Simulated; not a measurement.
```json
{"atom": "Si", "x (Å)": "-1.2578", "y (Å)": "-0.0061", "z (Å)": "-0.0264"}
{"atom": "Si", "x (Å)": "0.2697", "y (Å)": "-1.4479", "z (Å)": "1.0007"}
{"atom": "Cl", "x (Å)": "-2.6435", "y (Å)": "-1.1935", "z (Å)": "-0.9830"}
{"atom": "Cl", "x (Å)": "-2.2223", "y (Å)": "1.0247", "z (Å)": "1.4740"}
{"atom": "C", "x (Å)": "-0.5705", "y (Å)": "1.2074", "z (Å)": "-1.2432"}
{"atom": "H", "x (Å)": "2.7464", "y (Å)": "0.3246", "z (Å)": "0.7849"}
{"atom": "Cl", "x (Å)": "3.1590", "y (Å)": "0.9850", "z (Å)": "-0.2342"}
{"atom": "H", "x (Å)": "1.0483", "y (Å)": "-2.1992", "z (Å)": "-0.0187"}
{"atom": "H", "x (Å)": "1.2235", "y (Å)": "-0.6600", "z (Å)": "1.8361"}
{"atom": "H", "x (Å)": "-0.4580", "y (Å)": "-2.3929", "z (Å)": "1.8839"}
{"atom": "H", "x (Å)": "-0.0673", "y (Å)": "0.6804", "z (Å)": "-2.0570"}
{"atom": "H", "x (Å)": "0.1521", "y (Å)": "1.8661", "z (Å)": "-0.7571"}
{"atom": "H", "x (Å)": "-1.3797", "y (Å)": "1.8113", "z (Å)": "-1.6599"}
```

The reactant side of a reaction path; geometry: PBE0-D4/def2-TZVP.

Level of theory: RKS PBE0-D4/def2-TZVPP.

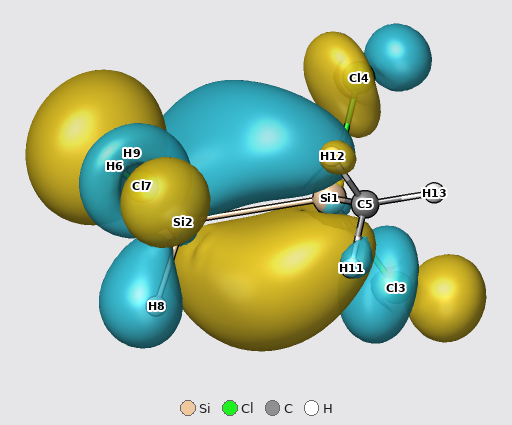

CH6Cl2Si2···HCl. One frontier orbital at ±0.08 Å⁻³ᐟ² (yellow and cyan are the two phases), seen from one side.

Which orbital is it: HOMO or LUMO?

Answer. The LUMO, at −0.41 eV. By Hirshfeld shares it lies mainly on Si2 (about 25 %), Si1 (about 20 %), Cl3 (about 10 %), H9 (about 10 %), Cl7 (about 10 %) and H6 (about 10 %).

Cost: the PBE0-D4/def2-TZVPP run behind this (13 atoms in its input) took 5 s on one NVIDIA H100 GPU, with 4 threads of AMD EPYC 7R13. The command was `dft run in.yaml --threads 4 --pin off --events-out ev --progress --plain --max-ram 46080MiB --backend cuda --devices 0, --max-vram 37GiB`. The host and GPU were shared with other jobs. The program was a development build.
